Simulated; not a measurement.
# TiB4: properties of a relaxed candidate, part 2 of 3

The task, for TiB4: see whether it has a gap, which orbitals make up the states near it and how charge is shared, tighten the relaxation, test it by its phonons and get its elastic tensor.

DFT PBE+D3(BJ), scalar-relativistic, plane waves, PAW. The steps go on from the part before.

**3. A stricter relaxation, on the response runs' mesh and smearing**

input.yaml

```yaml
crystal:
  lattice:
    - [1.5195308055, -2.5915633371, 0.0003139499]
    - [1.5195308055, 2.5915633371, 0.0003139499]
    - [-0.5341906468, 0.0, 4.8587391161]
  atoms:
    - { symbol: Ti, position: [0.0, 0.0, 0.0] }
    - { symbol: B, position: [0.5806097509, 0.2410755988, 0.671565733] }
    - { symbol: B, position: [0.2410755988, 0.5806097509, 0.671565733] }
    - { symbol: B, position: [0.7589244012, 0.4193902491, 0.328434267] }
    - { symbol: B, position: [0.4193902491, 0.7589244012, 0.328434267] }
basis:
  ecutwfc: 420
kpoints:
  mp_grid: { grid: [14, 14, 8] }
hamiltonian:
  xc: pbe
  dispersion: d3bj
scf:
  occupations: { method: fermi_dirac, width: 0.15 }
output:
  forces: true
  stress: true
  eigenvalues: true
  write_density: true
  write_potential: true
  elf: true
  volumetric_format: npy
relax:
  adjacent_minimum: "off"
  f_tol: 0.001
  max_steps: 60
  cell: { stress_tol: 0.01 }
```

Command:

```sh
dft run input.yaml --threads 1 --pin off --max-ram 2048MiB --backend cpu --events-out ev --progress --plain --runs-dir out
```

What it wrote:

```text
Warning: RAYON_NUM_THREADS=1 ignored (pool sized by the plan → 1); use --threads N
Engine: dft, x86_64-unknown-linux-gnu
Pseudopotentials: kind: paw
Pseudopotential: Ti, paw, valence charge 12, recommended cutoff 420 eV (normal), Ti.paw
Pseudopotential: B, paw, valence charge 3, recommended cutoff 420 eV (normal), B.paw
Functional definition: PBE
  parameter kappa = 0.804
  parameter beta = 0.06672455060314922
  exchange = pbe_x(kappa = kappa, mu = beta*pi^2/3)
  correlation = pbe_c(beta = beta)
Crystal: 5 atoms, lattice volume = 38.268 Å³
Basis set: ecut = 420 eV, 735 PW (Γ), exchange–correlation on 48×48×72 points (8 copies of the dense FFT grid, shifted against one another)
Bands: 17, of which v1, the nominal top of the filled ones, is band 12 counted from 1 (11 counted from 0)
Symmetry: 4 space group operations
Space group: C2/m (ITA 12), of the structure as read, at distance tolerance 3.4e-5 Å
k-points: 429 of 1568
Non-local potential: Ti, projectors of the file, l = 0: 3, l = 1: 2, l = 2: 3, l = 3: 1
Non-local potential: B, projectors of the file, l = 0: 2, l = 1: 2, l = 2: 1
PAW form: soft (Blöchl's): semilocal exchange-correlation on the pseudo side does not see the compensation charge
PAW one-centre angular grid: Ti, 590 points (default); XC on 64 Gauss nodes
PAW one-centre angular grid: B, 110 points (default); XC on 64 Gauss nodes
Initial density: superposition of atomic densities (neutral atoms: chi_scale 0, normalization atom), corrected by the library's trained network
Initial wavefunctions: pseudopotential atomic-orbital guess
Functional: x = pbe(κ = 0.804, μ = 0.2195149727645171), c = pbe(β = 0.06672455060314922)
SCF iter   1: F=—  HF=-3127.611379 eV  |F-HF|=—  |Δ(HF+E_count)|=         —  Δρ=8.58e-3  dr2=2.78e-2  ethr=1.77e-3  ⟨swp⟩=5.3  Hψ=34447  notcnv=0
preconditioner: auto → none  [metal: Δε(μ)=0.030 eV  Ē_g=8.958 eV  σ=0.150 eV  W_gap=0.05  n_scr=8 (ndim 8)  ℏωp=24.0 eV  f_vac=0.000  D(μ)=0.67/eV (n_scr^D=2)  sad-step TF]
SCF iter   2: F=—  HF=-3127.606213 eV  |F-HF|=—  |Δ(HF+E_count)|=   5.17e-3  Δρ=5.23e-3  dr2=1.43e-2  ethr=1.16e-4  ⟨swp⟩=1.0  Hψ=10726  notcnv=0
SCF iter   3: F=—  HF=-3127.602927 eV  |F-HF|=—  |Δ(HF+E_count)|=   3.29e-3  Δρ=5.03e-4  dr2=9.76e-5  ethr=5.96e-5  ⟨swp⟩=2.5  Hψ=10433  notcnv=0
SCF iter   4: F=—  HF=-3127.602913 eV  |F-HF|=—  |Δ(HF+E_count)|=   1.42e-5  Δρ=1.89e-4  dr2=3.23e-5  ethr=4.07e-7  ⟨swp⟩=2.0  Hψ=11935  notcnv=0
SCF iter   5: F=—  HF=-3127.602903 eV  |F-HF|=—  |Δ(HF+E_count)|=   9.73e-6  Δρ=4.79e-5  dr2=7.23e-7  ethr=1.34e-7  ⟨swp⟩=2.0  Hψ=10289  notcnv=0
SCF iter   6: F=-3127.602903 eV  HF=-3127.602903 eV  |F-HF|=3.10e-9  |Δ(HF+E_count)|=   3.39e-8  Δρ=7.30e-6  dr2=8.64e-9  ethr=4.17e-10  ⟨swp⟩=9.0  Hψ=47930  notcnv=0
SCF 1 converged in 6 iterations: F = -3127.602903 eV  dr2 = 8.64e-9
relax step   1: F+E_penalty+E_count = -3127.60290330 eV  Δ(F+E_penalty+E_count) = +0.000e0 eV  max|allowed force component| = 1.323e-2 eV/Å  Δτ_max = 0.0000 Å  P = +0.158 GPa  Ω = 38.268 Å³  (6 SCF iters, dr2 threshold 1.00e-7 eV, accepted)
Crystal: 5 atoms, lattice volume = 38.280 Å³
Initial density: handed on by an earlier stage of this run
Initial wavefunctions: those handed on with the density
iter 1 solved again at ethr=6.27e-8 eV; its pass at ethr=3.10e-3 eV (dr2=1.50e-5 eV) is discarded
SCF iter   1: F=—  HF=-3127.602973 eV  |F-HF|=—  |Δ(HF+E_count)|=         —  Δρ=2.02e-4  dr2=1.60e-5  ethr=6.27e-8  ⟨swp⟩=2.1  Hψ=40853  notcnv=0
preconditioner: auto → none  [metal: Δε(μ)=0.010 eV  Ē_g=8.909 eV  σ=0.150 eV  W_gap=0.02  n_scr=8 (ndim 8)  ℏωp=24.0 eV  f_vac=0.000  D(μ)=0.67/eV (n_scr^D=2)]
SCF iter   2: F=—  HF=-3127.602958 eV  |F-HF|=—  |Δ(HF+E_count)|=   1.43e-5  Δρ=6.73e-5  dr2=1.44e-6  ethr=6.27e-8  ⟨swp⟩=2.3  Hψ=10307  notcnv=0
iter 3 did not close the SCF: its close was put off for the readings that it lacked (scf_convergence_deferred on its scf_iter line)
SCF iter   3: F=-3127.602958 eV  HF=-3127.602958 eV  |F-HF|=4.88e-8  |Δ(HF+E_count)|=   4.44e-7  Δρ=1.68e-5  dr2=8.53e-8  ethr=5.99e-9  ⟨swp⟩=2.1  Hψ=10343  notcnv=0
iter 4 did not close the SCF: its close was put off for the readings that it lacked (scf_convergence_deferred on its scf_iter line)
SCF iter   4: F=-3127.602958 eV  HF=-3127.602958 eV  |F-HF|=1.62e-9  |Δ(HF+E_count)|=   2.11e-8  Δρ=5.42e-6  dr2=5.54e-9  ethr=3.56e-10  ⟨swp⟩=2.1  Hψ=10739  notcnv=0
iter 5 did not close the SCF: its close was put off for the readings that it lacked (scf_convergence_deferred on its scf_iter line)
SCF iter   5: F=-3127.602958 eV  HF=-3127.602958 eV  |F-HF|=1.55e-11  |Δ(HF+E_count)|=  3.22e-10  Δρ=6.08e-7  dr2=4.78e-11  ethr=2.31e-11  ⟨swp⟩=1.8  Hψ=9712  notcnv=0
SCF iter   6: F=-3127.602958 eV  HF=-3127.602958 eV  |F-HF|=0.00e0  |Δ(HF+E_count)|=  2.36e-11  Δρ=6.89e-8  dr2=8.91e-13  ethr=1.00e-12  ⟨swp⟩=4.2  Hψ=30472  notcnv=0
SCF 2 converged in 6 iterations: F = -3127.602958 eV  dr2 = 8.91e-13
relax step   2: F+E_penalty+E_count = -3127.60295777 eV  Δ(F+E_penalty+E_count) = -5.446e-5 eV  max|allowed force component| = 9.830e-3 eV/Å  Δτ_max = 0.0005 Å  P = +0.047 GPa  Ω = 38.280 Å³  energy of the carried Pulay correction = -2.153e-5 eV  (6 SCF iters, dr2 threshold 4.56e-7 eV, accepted)
Crystal: 5 atoms, lattice volume = 38.288 Å³
iter 1 solved again at ethr=1.76e-8 eV; its pass at ethr=3.10e-3 eV (dr2=4.23e-6 eV) is discarded
SCF iter   1: F=—  HF=-3127.602963 eV  |F-HF|=—  |Δ(HF+E_count)|=         —  Δρ=8.86e-5  dr2=4.30e-6  ethr=1.76e-8  ⟨swp⟩=1.5  Hψ=35529  notcnv=0
preconditioner: auto → none  [metal: Δε(μ)=0.011 eV  Ē_g=8.908 eV  σ=0.150 eV  W_gap=0.02  n_scr=8 (ndim 8)  ℏωp=24.0 eV  f_vac=0.000  D(μ)=0.67/eV (n_scr^D=2)]
SCF iter   2: F=—  HF=-3127.602953 eV  |F-HF|=—  |Δ(HF+E_count)|=   9.98e-6  Δρ=2.70e-5  dr2=2.13e-7  ethr=1.76e-8  ⟨swp⟩=2.0  Hψ=10091  notcnv=0
iter 3 did not close the SCF: its close was put off for the readings that it lacked (scf_convergence_deferred on its scf_iter line)
SCF iter   3: F=-3127.602953 eV  HF=-3127.602953 eV  |F-HF|=2.87e-9  |Δ(HF+E_count)|=   6.05e-8  Δρ=8.95e-6  dr2=1.56e-8  ethr=8.88e-10  ⟨swp⟩=2.2  Hψ=10630  notcnv=0
iter 4 did not close the SCF: its close was put off for the readings that it lacked (scf_convergence_deferred on its scf_iter line)
SCF iter   4: F=-3127.602953 eV  HF=-3127.602953 eV  |F-HF|=8.14e-11  |Δ(HF+E_count)|=  6.16e-10  Δρ=2.32e-6  dr2=8.05e-10  ethr=6.51e-11  ⟨swp⟩=2.2  Hψ=10223  notcnv=0
iter 5 did not close the SCF: its close was put off for the readings that it lacked (scf_convergence_deferred on its scf_iter line)
SCF iter   5: F=-3127.602953 eV  HF=-3127.602953 eV  |F-HF|=0.00e0  |Δ(HF+E_count)|=  2.82e-10  Δρ=1.67e-7  dr2=4.89e-12  ethr=3.35e-12  ⟨swp⟩=1.9  Hψ=9045  notcnv=0
SCF iter   6: F=-3127.602953 eV  HF=-3127.602953 eV  |F-HF|=9.09e-13  |Δ(HF+E_count)|=  9.09e-13  Δρ=3.21e-8  dr2=2.04e-13  ethr=1.00e-12  ⟨swp⟩=3.9  Hψ=28437  notcnv=0
SCF 3 converged in 6 iterations: F = -3127.602953 eV  dr2 = 2.04e-13
relax step   3: F+E_penalty+E_count = -3127.60295266 eV  Δ(F+E_penalty+E_count) = +5.105e-6 eV  max|allowed force component| = 3.911e-3 eV/Å  Δτ_max = 0.0003 Å  P = -0.011 GPa  Ω = 38.288 Å³  energy of the carried Pulay correction = -3.621e-5 eV  (6 SCF iters, accepted)
[... 12 lines left out ...]
relax step   4: F+E_penalty+E_count = -3127.60296114 eV  Δ(F+E_penalty+E_count) = -8.475e-6 eV  max|allowed force component| = 1.479e-3 eV/Å  Δτ_max = 0.0004 Å  P = +0.010 GPa  Ω = 38.284 Å³  energy of the carried Pulay correction = -2.908e-5 eV  (6 SCF iters, accepted)
[... 12 lines left out ...]
relax step   5: F+E_penalty+E_count = -3127.60295885 eV  Δ(F+E_penalty+E_count) = +2.287e-6 eV  max|allowed force component| = 2.852e-4 eV/Å  Δτ_max = 0.0002 Å  P = +0.004 GPa  Ω = 38.286 Å³  energy of the carried Pulay correction = -3.231e-5 eV  (6 SCF iters, accepted)
[... 15 lines left out ...]
relax step   6: F+E_penalty+E_count = -3127.60295804 eV  Δ(F+E_penalty+E_count) = +8.149e-7 eV  max|allowed force component| = 8.618e-6 eV/Å  Δτ_max = 0.0000 Å  P = +0.000 GPa  Ω = 38.287 Å³  energy of the carried Pulay correction = -3.317e-5 eV  (8 SCF iters, accepted)
[... 15 lines left out ...]
relax step   7: F+E_penalty+E_count = -3127.60299589 eV  Δ(F+E_penalty+E_count) = -3.785e-5 eV  max|allowed force component| = 2.529e-5 eV/Å  Δτ_max = 0.0000 Å  P = +0.001 GPa  Ω = 38.287 Å³  stress off target by 3.39e-2 GPa  SCF on the basis re-selected at this cell (its energy is not comparable with the rows above)  (8 SCF iters)
[... 14 lines left out ...]
relax step   8: F+E_penalty+E_count = -3127.60299619 eV  Δ(F+E_penalty+E_count) = -3.026e-7 eV  max|allowed force component| = 3.073e-5 eV/Å  Δτ_max = 0.0000 Å  P = +0.001 GPa  Ω = 38.286 Å³  energy of the carried Pulay correction = -1.449e-7 eV  (7 SCF iters, accepted)
iter 1 solved again at ethr=1.43e-8 eV; its pass at ethr=3.10e-3 eV (dr2=3.44e-6 eV) is discarded
SCF iter   1: F=—  HF=-3127.603007 eV  |F-HF|=—  |Δ(HF+E_count)|=         —  Δρ=4.97e-7  dr2=2.15e-11  ethr=1.43e-8  ⟨swp⟩=3.9  Hψ=56321  notcnv=0
eigensolver tolerance schedule: the retry pair's looser diagonalisation over-reported the residual by 160266.19 of it (diagonalisation noise at 2.87 of the residual, at the tolerance the schedule requests for it); recorded, not acted on — ethr = c·dr2/N_el stays at c = 1.0e-1
SCF iter   2: F=—  HF=-3127.602998 eV  |F-HF|=—  |Δ(HF+E_count)|=   8.92e-6  Δρ=2.56e-7  dr2=7.46e-12  ethr=1.00e-12  ⟨swp⟩=2.9  Hψ=15166  notcnv=0
SCF iter   3: F=—  HF=-3127.602998 eV  |F-HF|=—  |Δ(HF+E_count)|=  2.73e-12  Δρ=1.74e-7  dr2=2.59e-12  ethr=1.00e-12  ⟨swp⟩=1.0  Hψ=7293  notcnv=0
iter 4 did not close the SCF: its close was put off for the readings that it lacked (scf_convergence_deferred on its scf_iter line)
SCF iter   4: F=-3127.602998 eV  HF=-3127.602998 eV  |F-HF|=1.36e-12  |Δ(HF+E_count)|=  5.00e-12  Δρ=2.23e-8  dr2=2.29e-13  ethr=1.00e-12  ⟨swp⟩=1.0  Hψ=7293  notcnv=0
iter 5 did not close the SCF: its close was put off for the readings that it lacked (scf_convergence_deferred on its scf_iter line)
SCF iter   5: F=-3127.602998 eV  HF=-3127.602998 eV  |F-HF|=0.00e0  |Δ(HF+E_count)|=  4.55e-13  Δρ=1.62e-8  dr2=5.96e-14  ethr=1.00e-12  ⟨swp⟩=1.0  Hψ=7293  notcnv=0
iter 6 did not close the SCF: its close was put off for the readings that it lacked (scf_convergence_deferred on its scf_iter line)
SCF iter   6: F=-3127.602998 eV  HF=-3127.602998 eV  |F-HF|=4.55e-13  |Δ(HF+E_count)|=    0.00e0  Δρ=7.59e-9  dr2=9.98e-15  ethr=1.00e-12  ⟨swp⟩=1.0  Hψ=7293  notcnv=0
iter 7 did not close the SCF: its close was put off for the readings that it lacked (scf_convergence_deferred on its scf_iter line)
SCF iter   7: F=-3127.602998 eV  HF=-3127.602998 eV  |F-HF|=4.55e-13  |Δ(HF+E_count)|=  4.55e-13  Δρ=2.36e-9  dr2=9.35e-16  ethr=1.00e-12  ⟨swp⟩=1.0  Hψ=7293  notcnv=0
SCF iter   8: F=-3127.602998 eV  HF=-3127.602998 eV  |F-HF|=4.55e-13  |Δ(HF+E_count)|=    0.00e0  Δρ=1.53e-9  dr2=3.38e-16  ethr=1.00e-12  ⟨swp⟩=1.8  Hψ=17532  notcnv=0
SCF 9 converged in 8 iterations: F = -3127.602998 eV  dr2 = 3.38e-16
relax step   9: F+E_penalty+E_count = -3127.60299764 eV  Δ(F+E_penalty+E_count) = -1.448e-6 eV  max|allowed force component| = 3.286e-5 eV/Å  Δτ_max = 0.0000 Å  P = +0.001 GPa  Ω = 38.286 Å³  stress off target by 1.74e-3 GPa  SCF on the basis re-selected at this cell (its energy is not comparable with the rows above)  (8 SCF iters)
basis re-selected at this cell: Δ(F+E_penalty+E_count) = -1.448e-6 eV, ΔP = +0.000 GPa vs the last step (what re-selecting the basis moved, of the pressure what is left beyond the Pulay correction that the steps carried, after the strain that the cell walked since its last selection, with what the two solves' SCF thresholds leave and, on support functions, any second-order correction that the steps lacked; it is no measure of the basis error at this ecutwfc). This SCF's stress stands 1.74e-3 GPa from its target on what of the cell is left free (relax.cell.stress_tol is 1.00e-2 GPa) and its largest allowed force component is 3.29e-5 eV/Å (relax.f_tol is 1.00e-3 eV/Å): within both
SCF converged after 8 iterations
Free energy (F): -3127.602998 eV
Harris-Foulkes:  -3127.602998 eV  (|F-HF|=4.55e-13)
Internal energy: -3127.550139 eV  (E = F + TS)
E sigma→0 (E₀):  -3127.576568 eV
Entropy (-TS):   -0.052859 eV (-10.572 meV/atom)
Fermi energy:    13.957885 eV
--- Per-component energies (eV) ---
  E_band       = -73.199563
  E_kinetic    = 478.501928
  E_local      = -926.910046  (includes V_loc(G=0)·N_el)
  E_nonlocal   = 52.221032
  E_hartree    = 392.801477
  E_xc         = -230.768751
  E_vxc        = -280.947676  (∫ρ·V_xc dr)
  E_paw        = -1362.146020  (= ΣΔE_a)
  E_vpaw       = -181.667865  (= ΣTr[D̂ρ^β])
  E_aug_tail   = 0.000111  (compensation charges beyond the density's cutoff)
  E_ewald      = -1529.518092
  E_disp       = -1.731777  (pairwise vdW)
  E_smearing   = -0.052859  (= −TS)
  E_closure    = 0.000000  (closes the sum)
  Σ components = -3127.602998   (vs F -3127.602998, Δ=0.00e0)
--- Forces (eV/Å), atoms counted from 1 ---
  atom   1  Ti     0.00000000     0.00000000     0.00000000
  atom   2  B     -0.00002908    -0.00001213     0.00003286
  atom   3  B     -0.00002908     0.00001213     0.00003286
  atom   4  B      0.00002908    -0.00001213    -0.00003286
  atom   5  B      0.00002908     0.00001213    -0.00003286
  max |Σ_I F_I| component: 0.00e0 eV/Å
--- Stress (GPa, compression-positive) ---
       -0.000407       0.000000      -0.000355
        0.000000       0.001736       0.000000
       -0.000355       0.000000       0.000551
  P = ⅓ Tr σ = 0.0006 GPa (0.006 kbar)
--- Band table (eV; the first three rows and the last of 429) ---
  k-point 0: bands = ["-42.8713", "-19.2611", "-18.9768", "-18.9476", "-1.4342", "4.7070", "6.0757", "11.3200", "11.4742", "12.3354", "13.8798", "14.7525", "14.8504", "14.9313", "15.6313", "15.8901", "18.2667"]
  k-point 1: bands = ["-42.8712", "-19.2617", "-18.9768", "-18.9476", "-1.3784", "4.1375", "6.7551", "11.3220", "11.5446", "12.3264", "13.7131", "14.3605", "14.7206", "15.0149", "15.5980", "16.2093", "18.4573"]
  k-point 2: bands = ["-42.8712", "-19.2630", "-18.9768", "-18.9476", "-1.2314", "3.3377", "7.8831", "11.3229", "11.7520", "12.3157", "13.1970", "13.7262", "14.6069", "14.8794", "15.5683", "16.7856", "18.9668"]
  k-point 428: bands = ["-42.8101", "-19.4093", "-19.1723", "-19.0507", "2.0697", "4.1815", "6.6955", "6.8349", "9.2149", "9.9399", "10.0448", "12.2811", "16.3426", "16.3948", "16.8446", "17.3038", "18.9605"]
--- Relaxed structure (7 steps of the walk, 7 accepted, 2 SCFs on fresh bases) ---
  F+E_penalty+E_count = -3127.60299764 eV   max|allowed force component| = 3.286e-5 eV/Å   (the final SCF, on the basis selected at the relaxed cell)
  cell:  # Å, volume = 38.2861 Å³
    - [1.5200003560737054, -2.59232331636695, -0.0006740457116249934]
    - [1.5200003560737054, 2.59232331636695, -0.0006740457116249934]
    - [-0.5375148031997358, 5.969123301213902e-20, 4.858470290685249]
  atoms:
    - { symbol: Ti, position: [1.0440950166951883e-20, 1.0963898109688035e-20, -1.3830851617033526e-24] }
    - { symbol: B, position: [0.5807780016627142, 0.2410652165315478, 0.671448201052981] }
    - { symbol: B, position: [0.2410652165315478, 0.5807780016627142, 0.671448201052981] }
    - { symbol: B, position: [0.7589347834684523, 0.4192219983372858, 0.3285517989470191] }
    - { symbol: B, position: [0.4192219983372858, 0.7589347834684523, 0.3285517989470191] }
```

Wall time 2 min (1 thread of Intel Xeon Platinum 8488C (Sapphire Rapids), shared host); peak memory 0.62 GiB.

Step by step:

```csv
step,energy from step 1 (eV/cell),largest force component (eV/Å),pressure (GPa),volume (Å³)
1,0.0000,0.0132,0.16,38.27
2,-0.0001,0.0098,0.05,38.28
3,-0.0001,0.0039,-0.01,38.29
4,-0.0001,0.0015,0.01,38.28
5,-0.0001,0.0003,0.00,38.29
6,-0.0001,0.0000,0.00,38.29
7,-0.0001,0.0000,0.00,38.29
8,-0.0001,0.0000,0.00,38.29
9,-0.0001,0.0000,0.00,38.29
```

Step 1 is the start. Steps 7, 9 each repeat the geometry before them on a plane-wave basis chosen anew, so the energy can jump there without any move.

Lengths and angles in the start's conventional setting:

|  | before | after | change |
| --- | --- | --- | --- |
| a (Å) | 3.039 | 3.040 | 0.0 % |
| b (Å) | 5.183 | 5.185 | 0.0 % |
| c (Å) | 4.888 | 4.888 | 0.0 % |
| β (°) | 96.26 | 96.34 | +0.1 % |
| volume (Å³/atom) | 7.65 | 7.66 | 0.0 % |
| shortest distance (Å) | 1.732 | 1.732 | 0.0 % |
| space group (0.01 Å) | C2/m | C2/m | same |

Forces and stress were held to the start's 4 operations: a distortion of lower symmetry was not tested.

Axes a, b and c in the maps are those of this run's conventional cell (a, b, c = 3.040, 5.185, 4.888 Å).

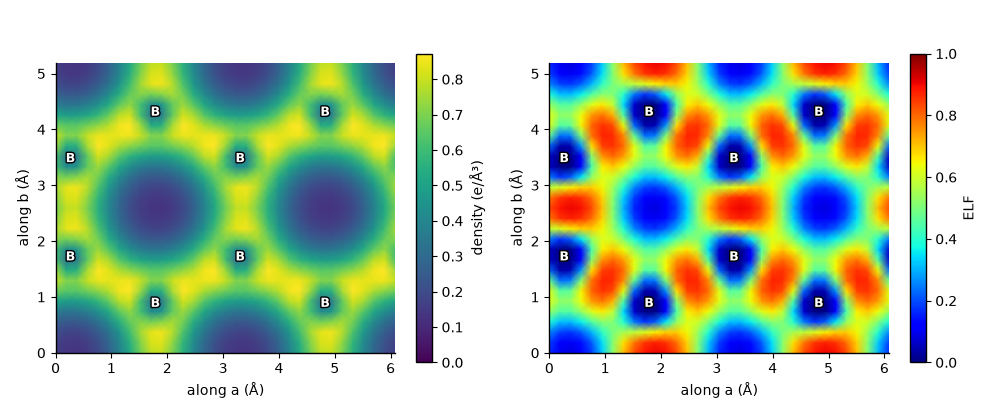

Density (left) and ELF (right) in a lattice plane of the grid's cell (edges 3.04 and 5.18 Å, at 0.329 of the third edge), which holds B. Only atoms in the plane are labelled. Both are smooth fields of the valence electrons: close to the nuclei they are not physical.

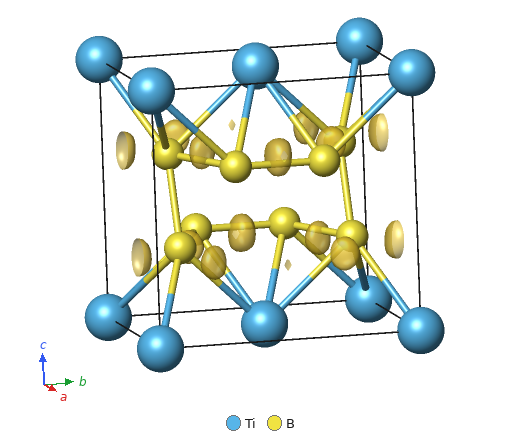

Surface of ELF = 0.85, drawn in one cell.

The highest ELF values outside the cores: 0.91 on the B–B line, 0.9 Å from B.

**4. Linear response at Γ**

input.yaml

```yaml
crystal:
  lattice:
    - [1.5200003561, -2.5923233164, -0.0006740457]
    - [1.5200003561, 2.5923233164, -0.0006740457]
    - [-0.5375148032, 0.0, 4.8584702907]
  atoms:
    - { symbol: Ti, position: [0.0, 0.0, 0.0] }
    - { symbol: B, position: [0.5807780017, 0.2410652165, 0.6714482011] }
    - { symbol: B, position: [0.2410652165, 0.5807780017, 0.6714482011] }
    - { symbol: B, position: [0.7589347835, 0.4192219983, 0.3285517989] }
    - { symbol: B, position: [0.4192219983, 0.7589347835, 0.3285517989] }
basis:
  ecutwfc: 420
kpoints:
  mp_grid: { grid: [14, 14, 8] }
hamiltonian:
  xc: pbe
  dispersion: d3bj
scf:
  occupations: { method: fermi_dirac, width: 0.15 }
output:
  eigenvalues: true
phonons:
  method: dfpt
  eigenvectors: true
```

Command:

```sh
dft run input.yaml --threads 1 --pin off --max-ram 2048MiB --backend cpu --events-out ev --progress --plain --runs-dir out
```

What it wrote (excerpt; [...] marks lines left out):

```text
Warning: RAYON_NUM_THREADS=1 ignored (pool sized by the plan → 1); use --threads N
[...]
[... 4 set-up lines as earlier in the session ...]
[...]
Crystal: 5 atoms, lattice volume = 38.286 Å³
[...]
  ASR residual per site (eV/Å²): 8.20e-4 1.65e-5 1.65e-5 1.65e-5 1.65e-5
  Γ frequencies (cm⁻¹): 0.00 0.00 0.00 308.11 373.98 397.97 411.54 439.46 514.61 663.51 719.37 887.56 896.72 946.32 969.54
  non-analytic LO–TO correction: not included (Born effective charges unavailable; polar crystals: no LO–TO splitting at Γ)
```

Run time: 7.5 min. Hardware: 1 thread of Intel Xeon Platinum 8488C (Sapphire Rapids), shared host; peak memory 1.6 GiB.

Optical levels at the zone centre, without the three acoustic modes (i: imaginary):

```
cm⁻¹  modes
 308      1
 374      1
 398      1
 412      1
 439      1
 515      1
 664      1
 719      1
 888      1
 897      1
 946      1
 970      1
```

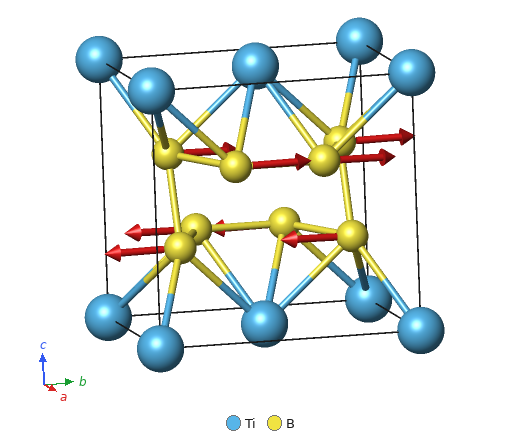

Displacements in the lowest optical mode (308 cm⁻¹), as red arrows in proportion to each atom's move.

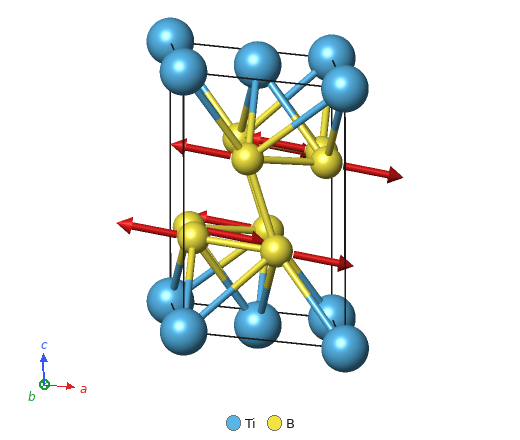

Displacements in the highest mode (970 cm⁻¹), as red arrows in proportion to each atom's move.

[end of part 2 of 3]
